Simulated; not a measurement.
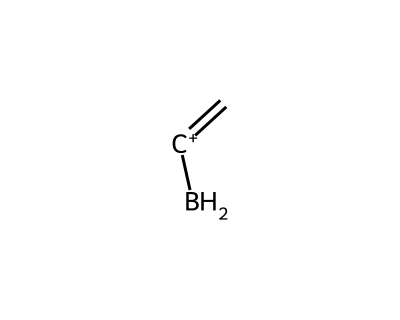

The picture comes from a calculation with the program.

Skeletal drawing of a molecule. State: charge +1, singlet.

**Write the SMILES.**

B[C+]=C

**What is the molecular formula?**

C2H4B, charge +1.

**An optimisation with PBE0-D4/def2-TZVP gave a structure of which point group?**

C2v.

Timing: the PBE0-D4/def2-TZVP relaxation behind this (7 atoms in its input) took 11 s of wall time on 2 threads of Arm Neoverse V2. The host was shared, and the program was a development build.
